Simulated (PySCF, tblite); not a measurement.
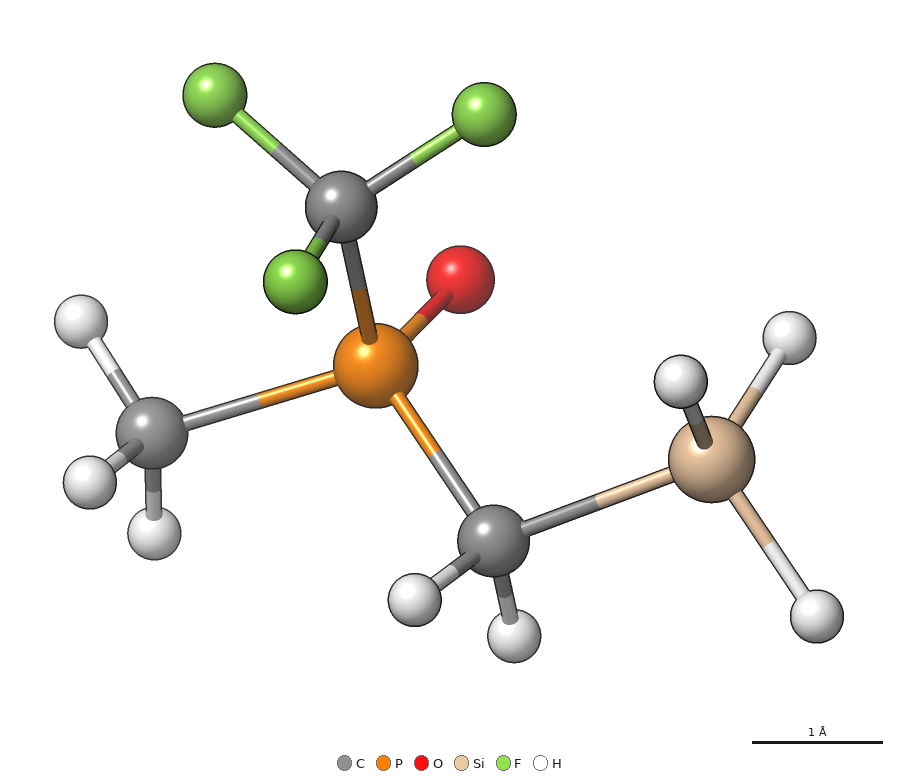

The picture shows a molecular structure as a ball-and-stick model.

The geometry was computed by an optimisation with GFN2-xTB. A GFN2-xTB frequency run at this geometry shows a minimum.

Count the atoms of each element.

Answer. C₃H₈F₃OPSi, 17 atoms: 3 carbon, 8 hydrogen, 3 fluorine, 1 oxygen, 1 phosphorus and 1 silicon.

What is the point group of this geometry?

Answer. C1.

Does it have rings?

Answer. It has no ring.

More results for the same structure follow; atom numbers are the same in all pictures, views and colours differ.

### NMR shielding

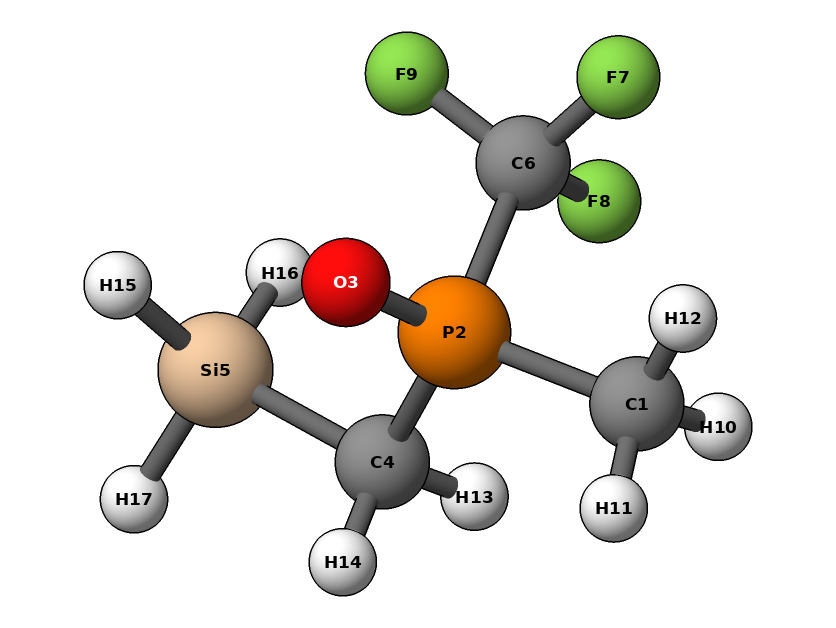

A GFN2-xTB frequency run at this geometry shows a minimum. Properties computed with GIAO PBE0/pcSseg-1 NMR shielding, non-relativistic, gas phase (PySCF 2.14.0). Principal shieldings σ11 ≤ σ22 ≤ σ33, span Ω = σ33 − σ11, skew κ = 3(σiso − σ22)/Ω.

Give the shielding tensors of the P atoms.

```
atom    σ11    σ22    σ33   σiso      Ω     κ
  P2  225.9  230.5  454.9  303.8  229.0  0.96
```

Shieldings and span in ppm.

### Dipole moment

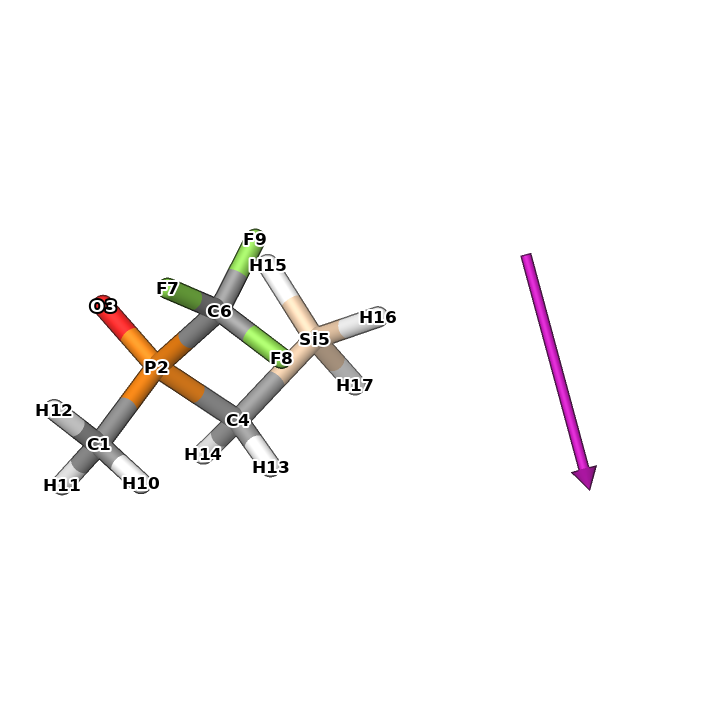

The arrow beside the molecule shows the direction of the dipole moment, from the negative to the positive end (its length means nothing). A GFN2-xTB frequency run at this geometry shows a minimum. Properties computed with PBE0/pcSseg-1, gas phase (PySCF 2.14.0).

How large is the dipole moment?

Answer. 4.03 D; it points from the side of F9 to the side of H13 (the outermost atoms at the two ends).

### Charges

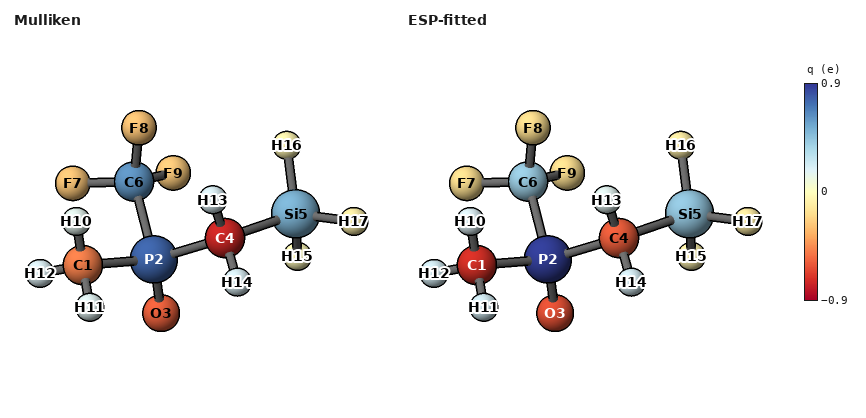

Atomic charges of one calculation by 2 schemes, on one colour scale. A GFN2-xTB frequency run at this geometry shows a minimum. Level of theory: PBE0/pcSseg-1 (PySCF 2.14.0).

On which atom do the schemes disagree most?

Answer. On C1 (from −0.72 to −0.48 e).

List the charges (e), one line for each set of equivalent atoms.

| atom | Mulliken | ESP-fitted |
| --- | --- | --- |
| C1 | −0.48 | −0.72 |
| P2 | 0.76 | 0.87 |
| O3 | −0.57 | −0.61 |
| C4 | −0.74 | −0.58 |
| Si5 | 0.50 | 0.44 |
| C6 | 0.61 | 0.41 |
| F7 | −0.26 | −0.17 |
| F8 | −0.27 | −0.18 |
| F9 | −0.25 | −0.17 |
| H10 | 0.15 | 0.18 |
| H11 | 0.16 | 0.22 |
| H12 | 0.18 | 0.21 |
| H13 | 0.18 | 0.16 |
| H14 | 0.19 | 0.21 |
| H15 | −0.03 | −0.07 |
| H16 | −0.05 | −0.09 |
| H17 | −0.08 | −0.10 |

Mulliken values depend strongly on the basis set and can even reverse the polarity of a bond. The geometry is semi-empirical. Around P, Si such bond lengths and angles can be off by a tenth of an ångström or more and by several degrees, and values that hang on the shape move with them.

Run time: one of the runs behind this, the PBE0/pcSseg-1 NMR shielding run (17 atoms in its input), took 1.7 min (wall time) on one thread (processor not recorded).
